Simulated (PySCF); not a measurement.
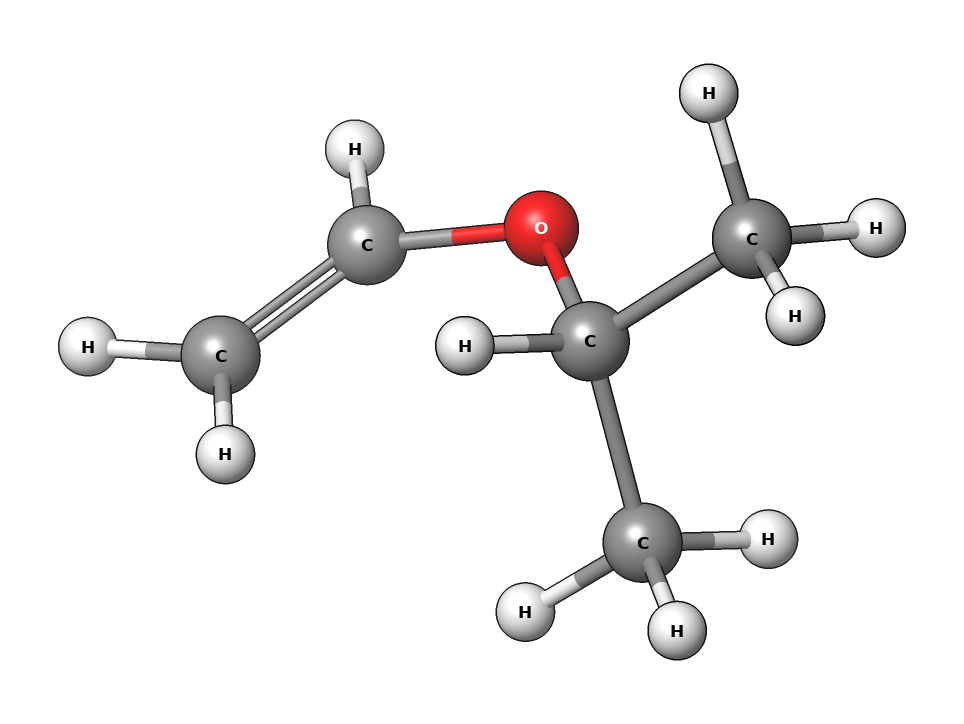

The picture comes from a calculation with PySCF.

The picture shows a molecular structure as a ball-and-stick model.

### What is the molecular formula?

C₅H₁₀O, 16 atoms: 5 carbon, 10 hydrogen and 1 oxygen.

### Name functional groups in it.

Among them: ether, alkene.

### Which point group does it belong to?

C1.

### Count the bonded pairs by element.

10 C–H, 3 C–C, 2 C–O.

Cost: the PBE0-D3(BJ)/def2-SVP geometry optimisation behind this (16 atoms in its input) took 30 s (wall time) on one thread (processor not recorded).
